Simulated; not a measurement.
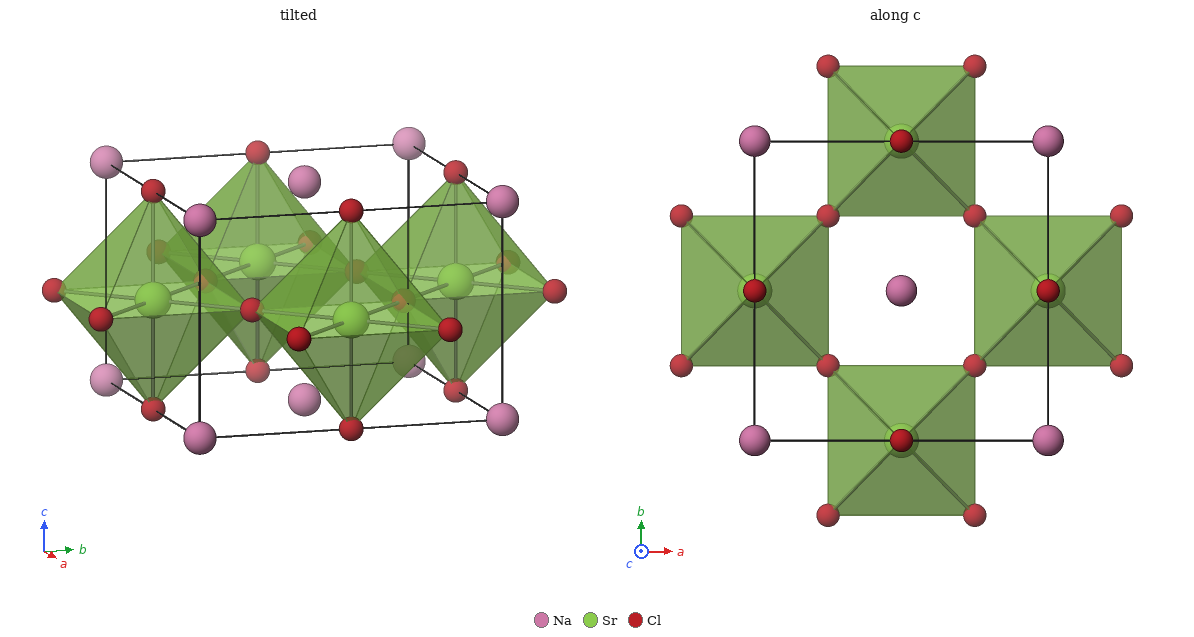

Structure drawing (polyhedral), viewed slightly off an axis and along the c axis. The edges of the conventional unit cell are marked. Some atoms of the next cells are drawn as well.

NaSrCl3, space group Cmmm (No. 65), a = 7.876 Å, b = 8.035 Å, c = 5.625 Å, α = 90.00°, β = 90.00°, γ = 90.00°. It goes back to a structure type filled with these elements by a generator (whether the compound takes this form wasn't checked). The cell was then strained or its atoms displaced on purpose. The program was used for an electronic-structure calculation on it.

This one geometry was computed with an electronic-structure code (DFT, plane waves, PAW) at three levels of theory: PBE, r2SCAN and HSE06. It was relaxed with r2SCAN and then strained.

How does the band gap change with the level of theory?

PBE: a gap of 3.61 eV, indirect; r2SCAN: a gap of 4.38 eV, indirect; HSE06: a gap of 4.88 eV, indirect.

Collect the results in a table.

| level | cutoff (eV) | k-mesh of the run's cell | gap (eV) | pressure (GPa) |
| --- | --- | --- | --- | --- |
| PBE | 420 | 4×4×4 | 3.61 | 0.3 |
| r2SCAN | 500 | 4×4×4 | 4.38 | 0.0 |
| HSE06 | 420 | 4×4×4 | 4.88 | 0.1 |

Gaps are taken on the k-mesh, the band path or extra points of each run.

Wall time of the runs with 5 atoms in the input: PBE single point, 4.3 s; r2SCAN single point, 10 s; HSE06 single point, 2.1 min. They ran on 4 threads of Arm Neoverse N1. The times give a sense of scale, and aren't a controlled comparison. The hosts were shared, so the times are rough. The program was a development build.
